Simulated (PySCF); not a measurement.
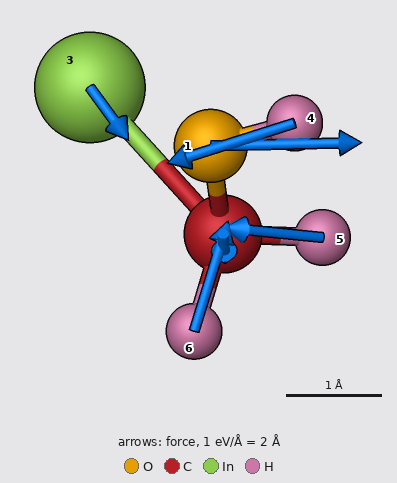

Starting geometry of CH$_{3}$InO with the computed forces as blue arrows. The picture is a ball-and-stick view, seen from a free direction.

All numbers below come from RKS PBE0-D4/def2-TZVP, density fitting (PySCF). 

### Is this structure relaxed? If not, where do the atoms go?

It isn't relaxed: the largest force vector, on the O atom, is 0.81 eV/Å. The final displacements follow the starting forces only in part (cosine between the two patterns 0.35). The atom that moves furthest after the best rigid fit is an H atom (0.41 Å). Largest moves by element: H 0.41 Å, O 0.29 Å, In 0.23 Å, C 0.12 Å. Near-neighbour distances that change, for instance: C–In 2.313 → 2.267 Å, C–O 1.468 → 1.443 Å, C–H 1.112 → 1.097 Å, H–O 0.974 → 0.961 Å. Among the angles between lasting bonds that change: O–C–In 81.8° → 89.7°, In–C–H 124.5° → 117.4°. Among other motions, groups turn about C–O by about 50°. After 22 geometry steps the energy has fallen by 0.064 eV. The run took 3.1 min on 2 threads of Intel Xeon @ 2.60GHz (shared host).
